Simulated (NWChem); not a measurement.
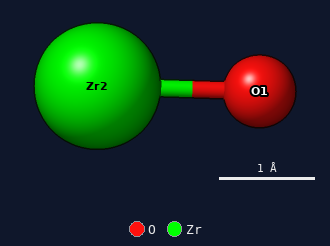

*The structure as given in the input (ball-and-stick view, seen at a tilt; atoms are numbered from 1 in the order of the input). Sticks mark near contacts.*

Bond lengths as drawn: O–Zr 1.71 Å.

# Run report: ZrO, single-point calculation (part 1 of 2)

System: ZrO.
Method: MP3/def2-TZVP, RHF, core potentials def2-TZVP (NWChem 7.3.0).

## Log
```
Northwest Computational Chemistry Package (NWChem) 7.3.0
             --------------------------------------------------------

           Job information
           ---------------

    nwchem branch   = 7.3.0
    use scalapack   = T
    input           = ozr.nw
    prefix          = ozr.
    data base       = ./ozr.db
    status          = startup
    nproc           =        1

           Memory information
           ------------------

    heap     =     72089598 doubles =      550.0 Mbytes
    stack    =     72089595 doubles =      550.0 Mbytes
    global   =    144179200 doubles =     1100.0 Mbytes (distinct from heap & stack)
    total    =    288358393 doubles =     2200.0 Mbytes
    verify   = yes
    hardfail = no

           Directory information
           ---------------------

  0 permanent = .
  0 scratch   = .

                                NWChem Input Module
                                -------------------

                                        ZrO
                                        ---

 Scaling coordinates for geometry "geometry" by  1.889725989
 (inverse scale =  0.529177249)

                             Geometry "geometry" -> ""
                             -------------------------

 Output coordinates in angstroms (scale by  1.889725989 to convert to a.u.)

  No.       Tag          Charge          X              Y              Z
 ---- ---------------- ---------- -------------- -------------- --------------
    1 O                    8.0000     0.00000000     0.00000000     0.00000000
    2 Zr                  40.0000     0.00000000     0.00000000     1.71160000

      Atomic Mass
      -----------

      O                 15.994910
      Zr                89.904300

 Effective nuclear repulsion energy (a.u.)      98.9347509231

            Nuclear Dipole moment (a.u.)
            ----------------------------
        X                 Y               Z
 ---------------- ---------------- ----------------
     0.0000000000     0.0000000000   129.3782000821

            XYZ format geometry
            -------------------
     2
 geometry
 O                     0.00000000     0.00000000     0.00000000
 Zr                    0.00000000     0.00000000     1.71160000

 ==============================================================================
                                internuclear distances
 ------------------------------------------------------------------------------
       center one      |      center two      | atomic units |  angstroms
 ------------------------------------------------------------------------------
    2 Zr               |   1 O                |     3.23446  |     1.71160
 ------------------------------------------------------------------------------
                         number of included internuclear distances:          1
 ==============================================================================

 Summary of "ao basis" -> "" (spherical)
 ------------------------------------------------------------------------------
       Tag                 Description            Shells   Functions and Types
 ---------------- ------------------------------  ------  ---------------------
 *                         def2-TZVP                  on all atoms

                 ECP       "ecp basis" -> "" (cartesian)
                -----
  [basis functions not shown]

                      Basis "ao basis" -> "ao basis" (spherical)
                      -----
  [basis functions not shown]

 Summary of "ao basis" -> "ao basis" (spherical)
 ------------------------------------------------------------------------------
       Tag                 Description            Shells   Functions and Types
 ---------------- ------------------------------  ------  ---------------------
 O                         def2-TZVP                11       31   5s3p2d1f
 Zr                        def2-TZVP                14       40   6s4p3d1f

                                 NWChem SCF Module
                                 -----------------

                                        ZrO

  ao basis        = "ao basis"
  functions       =    71
  atoms           =     2
  closed shells   =    10
  open shells     =     0
  charge          =   0.00
  wavefunction    = RHF
  input vectors   = atomic
  output vectors  = ./ozr.movecs
  use symmetry    = F
  symmetry adapt  = F

 Summary of "ao basis" -> "ao basis" (spherical)
 ------------------------------------------------------------------------------
       Tag                 Description            Shells   Functions and Types
 ---------------- ------------------------------  ------  ---------------------
 O                         def2-TZVP                11       31   5s3p2d1f
 Zr                        def2-TZVP                14       40   6s4p3d1f

 Forming initial guess at       0.1s

      Superposition of Atomic Density Guess
      -------------------------------------

 Sum of atomic energies:        -128.24771529

      Non-variational initial energy
      ------------------------------

 Total energy =    -120.964970
 1-e energy   =    -239.164213
 2-e energy   =      88.518818
 HOMO         =      -0.183177
 LUMO         =       0.014657

 Starting SCF solution at       0.2s

 ----------------------------------------------
         Quadratically convergent ROHF

 Convergence threshold     :          1.000E-08
 Maximum no. of iterations :           80
 Final Fock-matrix accuracy:          1.000E-10
 ----------------------------------------------

              iter       energy          gnorm     gmax       time
             ----- ------------------- --------- --------- --------
                 1     -121.0911954531  2.16D+00  6.22D-01      0.6
                 2     -121.3548371339  5.65D-01  1.49D-01      1.0
                 3     -121.3804766266  3.79D-01  1.01D-01      1.8
                 4     -121.3870253547  9.19D-02  2.45D-02      2.5
                 5     -121.3876875298  3.62D-03  1.09D-03      3.7
                 6     -121.3876908012  1.23D-05  4.60D-06      5.6
                 7     -121.3876908013  2.47D-10  1.02D-10      8.0

       Final RHF  results
       ------------------

         Total SCF energy =   -121.387690801263
      One-electron energy =   -240.272555761938
      Two-electron energy =     89.204439683757
 Nuclear repulsion energy =     29.680425276917

        Time for solution =      7.8s

             Final eigenvalues
             -----------------

              1
    1  -20.5515
    2   -2.6294
    3   -1.6578
    4   -1.5935
    5   -1.5935
    6   -1.1643
    7   -0.5050
    8   -0.4947
    9   -0.4947
   10   -0.2474
   11    0.0118
   12    0.0118
   13    0.0294
   14    0.0294
   15    0.0372
   16    0.1037
   17    0.1124
   18    0.1124
   19    0.1393
   20    0.2015

                       ROHF Final Molecular Orbital Analysis
                       -------------------------------------

 Vector    2  Occ=2.000000D+00  E=-2.629372D+00
              MO Center= -1.1D-16, -5.1D-16,  1.7D+00, r^2= 4.8D-01
   Bfn.  Coefficient  Atom+Function         Bfn.  Coefficient  Atom+Function
  ----- ------------  ---------------      ----- ------------  ---------------
    34      0.889385  2 Zr s                 33     -0.620001  2 Zr s
    35      0.376638  2 Zr s                 32      0.165311  2 Zr s

 Vector    3  Occ=2.000000D+00  E=-1.657848D+00
              MO Center=  5.2D-16,  3.4D-16,  1.5D+00, r^2= 8.1D-01
   Bfn.  Coefficient  Atom+Function         Bfn.  Coefficient  Atom+Function
  ----- ------------  ---------------      ----- ------------  ---------------
    40      0.769923  2 Zr pz                 4     -0.159545  1 O  s

 Vector    4  Occ=2.000000D+00  E=-1.593495D+00
              MO Center=  3.7D-16, -6.9D-17,  1.7D+00, r^2= 6.1D-01
   Bfn.  Coefficient  Atom+Function         Bfn.  Coefficient  Atom+Function
  ----- ------------  ---------------      ----- ------------  ---------------
    38      0.859867  2 Zr px                41      0.165436  2 Zr px

 Vector    5  Occ=2.000000D+00  E=-1.593495D+00
              MO Center=  4.7D-17,  3.5D-16,  1.7D+00, r^2= 6.1D-01
   Bfn.  Coefficient  Atom+Function         Bfn.  Coefficient  Atom+Function
  ----- ------------  ---------------      ----- ------------  ---------------
    39      0.859867  2 Zr py                42      0.165436  2 Zr py

 Vector    6  Occ=2.000000D+00  E=-1.164256D+00
              MO Center=  3.6D-16, -2.5D-16,  3.1D-01, r^2= 9.7D-01
   Bfn.  Coefficient  Atom+Function         Bfn.  Coefficient  Atom+Function
  ----- ------------  ---------------      ----- ------------  ---------------
     4      0.491729  1 O  s                 40      0.392391  2 Zr pz
     3      0.335518  1 O  s                  2     -0.236004  1 O  s
     5      0.222695  1 O  s                 34     -0.157531  2 Zr s

 Vector    7  Occ=2.000000D+00  E=-5.049512D-01
              MO Center=  2.3D-15, -7.9D-16,  3.2D-01, r^2= 1.3D+00
   Bfn.  Coefficient  Atom+Function         Bfn.  Coefficient  Atom+Function
  ----- ------------  ---------------      ----- ------------  ---------------
     8      0.414706  1 O  pz                11      0.383033  1 O  pz
    52      0.311061  2 Zr d  0              14      0.206295  1 O  pz
    40      0.191549  2 Zr pz                34     -0.167053  2 Zr s

 Vector    8  Occ=2.000000D+00  E=-4.947347D-01
              MO Center= -1.0D-15,  1.1D-14,  2.7D-01, r^2= 1.0D+00
   Bfn.  Coefficient  Atom+Function         Bfn.  Coefficient  Atom+Function
  ----- ------------  ---------------      ----- ------------  ---------------
     7      0.398575  1 O  py                10      0.373035  1 O  py
    13      0.245125  1 O  py                51     -0.206233  2 Zr d -1

 Vector    9  Occ=2.000000D+00  E=-4.947347D-01
              MO Center= -6.4D-15,  8.5D-17,  2.7D-01, r^2= 1.0D+00
   Bfn.  Coefficient  Atom+Function         Bfn.  Coefficient  Atom+Function
  ----- ------------  ---------------      ----- ------------  ---------------
     6      0.398575  1 O  px                 9      0.373035  1 O  px
    12      0.245125  1 O  px                53      0.206233  2 Zr d  1

 Vector   10  Occ=2.000000D+00  E=-2.474089D-01
              MO Center= -2.5D-14,  4.0D-14,  2.2D+00, r^2= 4.2D+00
   Bfn.  Coefficient  Atom+Function         Bfn.  Coefficient  Atom+Function
  ----- ------------  ---------------      ----- ------------  ---------------
    36      0.770330  2 Zr s                 34     -0.419635  2 Zr s
    37      0.323918  2 Zr s                 35     -0.257285  2 Zr s
    46      0.220476  2 Zr pz                33      0.210709  2 Zr s

 Vector   11  Occ=0.000000D+00  E= 1.179836D-02
              MO Center=  7.9D-14, -4.0D-14,  2.2D+00, r^2= 8.8D+00
   Bfn.  Coefficient  Atom+Function         Bfn.  Coefficient  Atom+Function
  ----- ------------  ---------------      ----- ------------  ---------------
    47      0.742242  2 Zr px                44      0.218795  2 Zr px
    63     -0.204251  2 Zr d  1              38     -0.194478  2 Zr px
    53     -0.170059  2 Zr d  1

 Vector   12  Occ=0.000000D+00  E= 1.179836D-02
              MO Center=  9.2D-15, -7.0D-14,  2.2D+00, r^2= 8.8D+00
   Bfn.  Coefficient  Atom+Function         Bfn.  Coefficient  Atom+Function
  ----- ------------  ---------------      ----- ------------  ---------------
    48      0.742242  2 Zr py                45      0.218795  2 Zr py
    61      0.204251  2 Zr d -1              39     -0.194478  2 Zr py
    51      0.170059  2 Zr d -1

 Vector   13  Occ=0.000000D+00  E= 2.944226D-02
              MO Center= -3.3D-14,  2.7D-14,  1.7D+00, r^2= 2.7D+00
   Bfn.  Coefficient  Atom+Function         Bfn.  Coefficient  Atom+Function
  ----- ------------  ---------------      ----- ------------  ---------------
    54      0.498967  2 Zr d  2              64      0.383965  2 Zr d  2
    59      0.367286  2 Zr d  2
```

Run time: the NWChem run behind this (2 atoms in its input) needed 19 s on one thread of Intel Xeon Platinum 8559C (Emerald Rapids). The command was `nwchem ozr.nw > ozr.out`. The host was shared, so the time is rough.
